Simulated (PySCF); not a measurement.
**NMR shielding calculation of C₃H₁₃BO₃Si₂**

- system: C₃H₁₃BO₃Si₂
- method: GIAO B3LYP/6-31G* NMR shielding, non-relativistic, gas phase (PySCF 2.14.0)

The geometry comes from this level: GFN2-xTB. Figures and captions count atoms from 1; the log counts them from 0 in places.

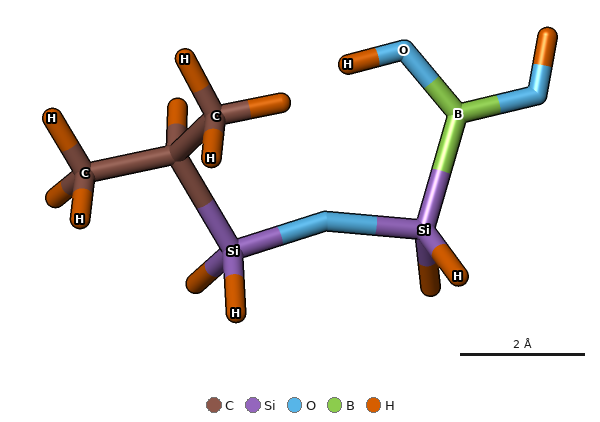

Figure 1. The structure (stick view, seen at a tilt).

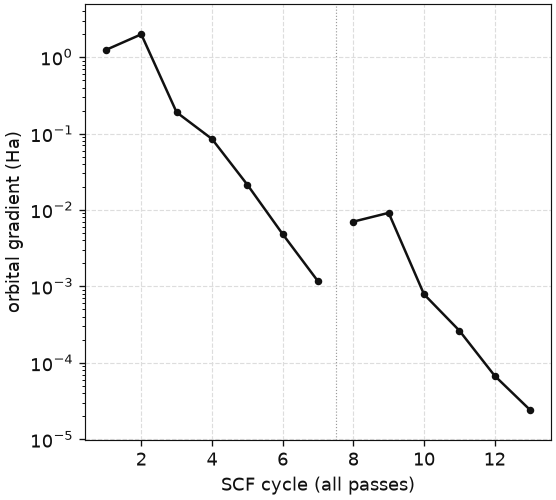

Figure 2. Convergence of the self-consistent field: orbital gradient against the SCF cycle. The dotted line marks the change from a coarse to the final integration grid. The first 7 cycles use a coarse grid, the final grid takes over at cycle 8, and the field converges after 13 cycles in all.

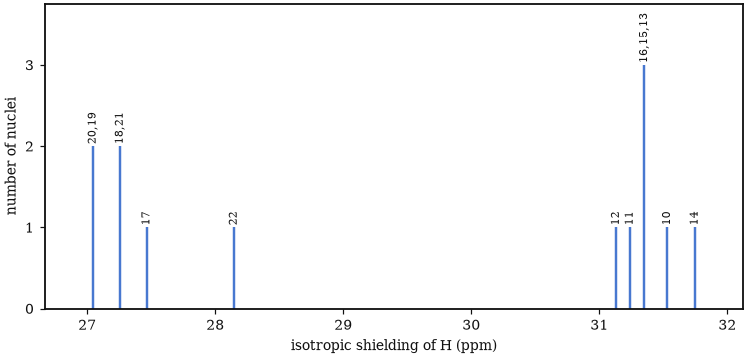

Figure 3. Isotropic shieldings of the hydrogen nuclei in this fixed geometry, labelled by atom number; shielding grows to the right, so chemical shift grows to the left. The least shielded is H20 (27.0 ppm), the most shielded H14 (31.7 ppm).

The input and output of the run follow.

Input file
```
{"job": {"xc": "B3LYP", "basis": "6-31G*", "kind": "nmr", "pop": false}, "charge": 0, "multiplicity": 1}
C     -1.317810     1.473505     0.633426
C     -1.645925     0.284801    -0.270312
C     -3.158302     0.119654    -0.386586
Si    -0.833875    -1.330272     0.346630
O      0.759349    -1.059523     0.330277
Si     2.346526    -1.293468     0.696428
B      3.213800     0.212435    -0.239138
O      2.517478     1.136091    -0.960160
O      4.554108     0.369772    -0.181843
H     -1.743789     1.323982     1.623458
H     -1.728676     2.396626     0.224153
H     -0.242093     1.596016     0.744228
H     -1.263245     0.514666    -1.272886
H     -3.591754    -0.108521     0.584667
H     -3.622365     1.032046    -0.759996
H     -3.405783    -0.693106    -1.065147
H     -1.256119    -1.649469     1.710782
H     -1.106060    -2.437891    -0.570990
H      2.650888    -2.667961     0.267089
H      2.408710    -1.336170     2.166863
H      1.569878     1.005480    -0.992127
H      4.884648     1.130691    -0.666564
```

The first line tells a small driver script what to run in PySCF; the rest is the geometry in Å.

Run as:
```bash
OMP_NUM_THREADS=1 python <driver script> task.json out
```

The program's output
```
coarse grid: 18912 points
cycle   1  E = -951.6117430864  dE =  1.005e+00  |g| = 1.245e+00  |ddm| = 4.130e+00
cycle   2  E = -951.1341827544  dE =  4.776e-01  |g| = 1.992e+00  |ddm| = 2.442e+00
cycle   3  E = -951.9058785706  dE = -7.717e-01  |g| = 1.897e-01  |ddm| = 1.691e+00
cycle   4  E = -951.9123305869  dE = -6.452e-03  |g| = 8.503e-02  |ddm| = 2.275e-01
cycle   5  E = -951.9137259056  dE = -1.395e-03  |g| = 2.144e-02  |ddm| = 7.445e-02
cycle   6  E = -951.9138183281  dE = -9.242e-05  |g| = 4.831e-03  |ddm| = 1.833e-02
cycle   7  E = -951.9138239357  dE = -5.608e-06  |g| = 1.166e-03  |ddm| = 5.308e-03
final grid: 172144 points
cycle   8  E = -951.8174344644  dE = -3.172e-05  |g| = 7.027e-03  |ddm| = 2.202e-02
cycle   9  E = -951.8174261682  dE =  8.296e-06  |g| = 9.160e-03  |ddm| = 1.504e-02
cycle  10  E = -951.8174472795  dE = -2.111e-05  |g| = 7.872e-04  |ddm| = 8.509e-03
cycle  11  E = -951.8174474039  dE = -1.244e-07  |g| = 2.633e-04  |ddm| = 7.981e-04
cycle  12  E = -951.8174474162  dE = -1.232e-08  |g| = 6.746e-05  |ddm| = 2.215e-04
cycle  13  E = -951.8174474172  dE = -9.250e-10  |g| = 2.413e-05  |ddm| = 6.754e-05
converged SCF energy = -951.8174474172

GIAO shielding tensors (ppm)
atom      isotropic    diamagn.    paramagn.     s11        s22        s33       span
  0 C      172.488     249.699     -77.212    163.206    165.547    188.711     25.505
  1 C      171.077     245.639     -74.562    163.710    169.278    180.243     16.533
  2 C      175.590     245.903     -70.313    163.437    169.986    193.347     29.910
  3 Si     414.074     884.012    -469.938    375.055    409.515    457.652     82.597
  4 O      323.870     400.470     -76.600    264.476    350.429    356.704     92.228
  5 Si     434.071     884.128    -450.057    374.281    405.494    522.437    148.155
  6 B       84.259     199.171    -114.912     68.800     76.271    107.706     38.905
  7 O      192.998     399.521    -206.523     37.311    251.292    290.392    253.080
  8 O      209.695     385.037    -175.342     94.286    243.977    290.822    196.536
  9 H       31.530      32.730      -1.199     28.770     29.050     36.771      8.001
 10 H       31.239      32.139      -0.900     27.584     29.019     37.112      9.528
 11 H       31.131      34.370      -3.239     26.007     30.974     36.411     10.404
 12 H       31.363      33.630      -2.266     27.479     30.529     36.082      8.604
 13 H       31.746      29.922       1.824     27.982     30.007     37.249      9.267
 14 H       31.358      29.676       1.683     27.392     29.248     37.435     10.043
 15 H       31.330      29.539       1.792     26.567     29.581     37.844     11.277
 16 H       27.464      32.137      -4.673     23.526     26.651     32.216      8.690
 17 H       27.250      31.782      -4.532     22.965     26.543     32.240      9.275
 18 H       27.051      29.689      -2.637     22.869     26.020     32.264      9.395
 19 H       27.037      30.620      -3.583     23.090     26.057     31.964      8.874
 20 H       27.262      36.123      -8.861     20.781     25.954     35.051     14.270
 21 H       28.146      27.146       1.000     24.022     24.195     36.220     12.198
```

Key numbers

- outcome: converged
- total energy: −951.817447 hartree
- HOMO: −7.34 eV
- LUMO: 0.08 eV
- dipole moment: 1.75 D
- isotropic shielding, C: 171.1 to 175.6 ppm
- isotropic shielding, Si: 414.1 to 434.1 ppm
- isotropic shielding, O: 193.0 to 323.9 ppm
- isotropic shielding, B: 84.3 ppm
- isotropic shielding, H: 27.0 to 31.7 ppm
- hardware: 1 CPU thread, shared host
- wall time: 27 s
- peak memory: 0.82 GiB

Hardware used: one thread of Arm Neoverse V1. The machine was shared with other jobs.
